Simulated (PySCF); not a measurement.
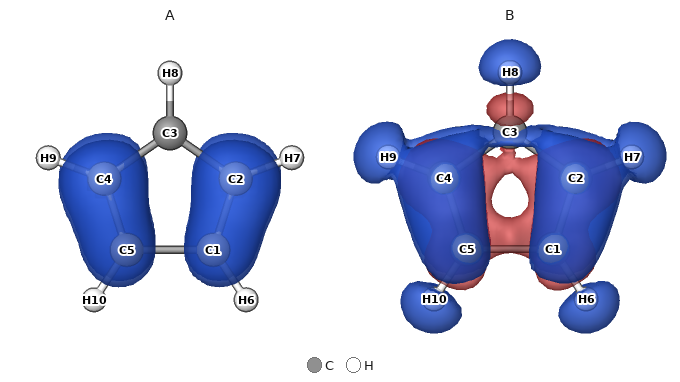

Figure 1: C$_{5}$H$_{5}$, charge +1, SMILES `C1=C[CH+]C=C1`. The Fukui function f⁻ from two separate SCF calculations and the density of the HOMO, at ±0.02 e/Å³ (blue positive, red negative).

PySCF calculation, r2SCAN/6-311+G**, gas phase; geometry: GFN2-xTB. This is a single-reference result, which may miss multireference character in this system. No frequency check shows the geometry to be a minimum.

Geometry (Å), atoms numbered from 1:

```
C1      -0.7776    0.9374    0.0000
C2      -1.1795   -0.3500    0.0000
C3       0.0004   -1.1715    0.0000
C4       1.1796   -0.3493    0.0000
C5       0.7770    0.9379    0.0000
H6      -1.3665    1.8392    0.0000
H7      -2.1865   -0.7264    0.0000
H8       0.0008   -2.2546    0.0000
H9       2.1869   -0.7251    0.0000
H10      1.3653    1.8400    0.0000
```

Question: Which panel is which, and how good is the frozen-orbital picture?

Answer: B is f⁻ (it has negative regions), A the HOMO density. The HOMO lies on C2 and C4 (26 % each), C1 and C5 (18 % each) and C3 (5 %); f⁻ (Hirshfeld-condensed) is largest on C2 and C4 (0.18 each) and C1 and C5 (0.14 each); the vertical ionisation energy is 15.24 eV (the stability of the dication's solution wasn't checked). Relaxation shifts 25 % of the electron between atoms. The orbital energy is −12.18 eV.

The PySCF run behind this (10 atoms in its input) needed 4.8 min on one thread of Arm Neoverse N1. The host was shared, so the time is rough.
